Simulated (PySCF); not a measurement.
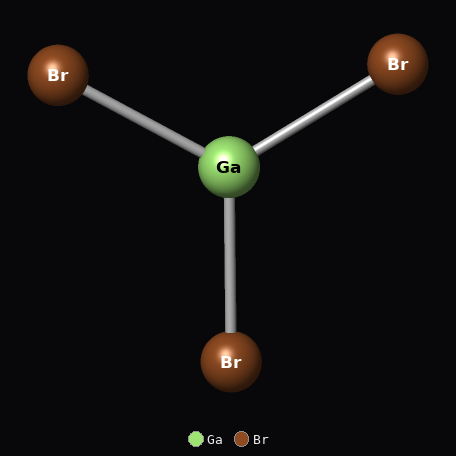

Harmonic vibrations computed with RKS-based PBE0, Ga def2-SVP, Br def2-SVP; non-relativistic; density fitting (PySCF 2.14.0) at a stationary point of the same level.

> How many imaginary frequencies does it have?

A minimum: no imaginary frequency, and the lowest mode lies at 83 cm⁻¹.

> How many vibrational modes are there, and where do they lie?

6 modes: 83, 83, 114, 230, 358, 358 cm⁻¹.

The PySCF run behind this (4 atoms in its input) needed 32 s of wall time on 4 threads (processor not recorded).
